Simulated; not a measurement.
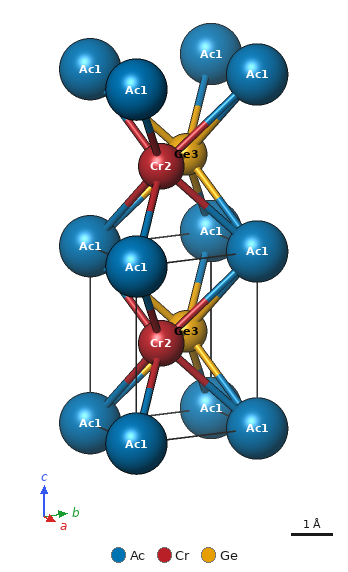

This is the input geometry for a relaxation of solid AcCrGe (built on the BaPtSb type) (coarse preliminary run). A ball-and-stick model of the cell of the calculation, repeated 1 × 1 × 2 with one cell outlined, seen slightly off an axis.

Case: volume 23.863 Å^3/atom.

Method: DFT LDA, scalar-relativistic, plane waves, PAW.

The input:
```yaml
crystal:
  lattice:
    - [4.3070629433, 1.0e-10, 0.0]
    - [-2.1535314718, 3.7300259246, 0.0]
    - [0.0, 0.0, 4.4559907558]
  atoms:
    - { symbol: Ac, position: [0.0, 0.0, 0.0] }
    - { symbol: Cr, position: [0.6666666667, 0.3333333333, 0.5], spin: 3.31 }
    - { symbol: Ge, position: [0.3333333333, 0.6666666667, 0.5] }
basis:
  ecutwfc: 600
  ecutrho_ratio: 5
kpoints:
  mp_grid: { grid: [6, 6, 4] }
hamiltonian:
  xc: lda
scf:
  occupations: { method: gaussian, width: 0.05 }
output:
  forces: true
  stress: true
  eigenvalues: true
  populations: true
magnetization:
  spin_polarized: true
relax:
  f_tol: 0.04
  max_steps: 40
  cell: { stress_tol: 0.4, fix: [volume] }
```

Where does the relaxation end?

After 1 accepted move (2 points after the start) the energy has fallen by 2.0 meV per cell of the calculation. All forces vanish by symmetry, so only the cell relaxes. Pressure: −0.04 GPa at the start and −0.17 GPa at the end. At 1 point the geometry stayed and the basis and grid were re-selected for the new cell (energy shift of less than 0.05 meV per cell of the calculation at most each time). No atom moves by more than 0.005 Å relative to the cell. The drawn cell changes at constant volume: a = b 4.307 → 4.323 Å (+0.4 %), c 4.456 → 4.424 Å (−0.7 %). Near-neighbour distances that change, for instance: Cr2–Ge3 2.487 → 2.496 Å, Ac1–Ge3 3.339 → 3.335 Å, Ac1–Cr2 3.339 → 3.335 Å. The space group stays P-6m2 (No. 187). The run took about 120 core-seconds on a shared host.

History of the run:

```json
{"step": "0", "E − E(0), meV/atom": "0.00", "pressure, GPa": "-0.04", "note": ""}
{"step": "1", "E − E(0), meV/atom": "-0.67", "pressure, GPa": "-0.17", "note": ""}
{"step": "2", "E − E(0), meV/atom": "-0.67", "pressure, GPa": "-0.17", "note": "same geometry, new basis"}
```

The structure at the end:

```
CELL_PARAMETERS angstrom
4.32285 0.00000 0.00000
-2.16143 3.74370 0.00000
0.00000 0.00000 4.42350
ATOMIC_POSITIONS crystal
Ac 0.00000 0.00000 0.00000
Cr 0.66667 0.33333 0.50000
Ge 0.33333 0.66667 0.50000
```
